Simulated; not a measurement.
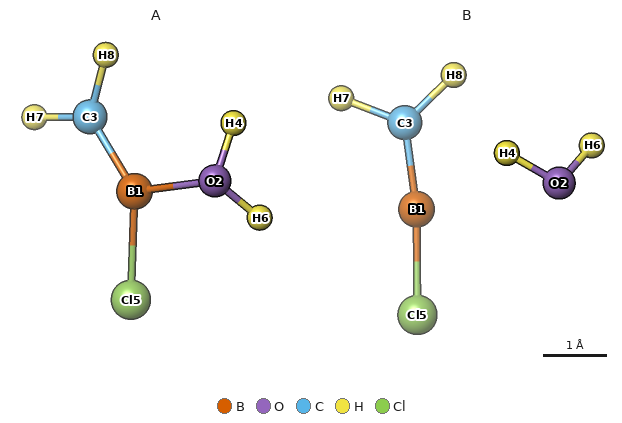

Two geometries of CH4BClO, drawn at one scale. One is the start of a relaxation, the other its converged end. The picture is a ball-and-stick view, seen at a tilt.

All numbers below come from an electronic-structure code, RKS PBE0/def2-SVP. Set-up: no spin polarisation; force threshold 0.03 eV/Å; at most 50 steps.

Which geometry has the lower energy?

Structure A is the relaxed one. The run was meant to prepare an end point of a later path (reaction) calculation, from a guessed geometry; whether the relaxed structure still is that end point isn't judged here. The energy falls by 70.4 kJ/mol in 20 accepted moves (26 points after the start). Largest force component: 0.2 eV/Å at the start, 0.02 eV/Å at the end. The line search rejected the trial steps at points 1, 12, 16, 19, 23, 25 of the run, counted from 0. The forces were under the threshold at step 22 (counted from 0), but the run went on from there. The atom that moves furthest after the best rigid fit is H6 (1.20 Å). Largest moves by element: H 1.20 Å, B 0.68 Å, O 0.57 Å, Cl 0.46 Å, C 0.14 Å. Near-neighbour distances that change, for instance: B1–O2 2.793 → 1.597 Å, B1–Cl5 1.686 → 1.782 Å, B1–C3 1.393 → 1.415 Å, O2–H6 0.963 → 0.971 Å. New bonds form, among them: B1–O2 (2.79 → 1.60 Å). Among the angles between lasting bonds that change: C3–B1–Cl5 172.6° → 138.2°, H4–O2–H6 103.3° → 109.1°, B1–C3–H7 118.2° → 121.8°.

Run time: the PBE0/def2-SVP relaxation behind this (8 atoms in its input) took 23 s of wall time on 2 threads of Intel Xeon 6975P-C (Granite Rapids), with a peak memory of 0.16 GiB. Command: `dft run input.yaml --threads 2 --pin off --max-ram 3072MiB --backend cpu --events-out ev --progress --plain --runs-dir out`. The host was shared, and the program was a development build.
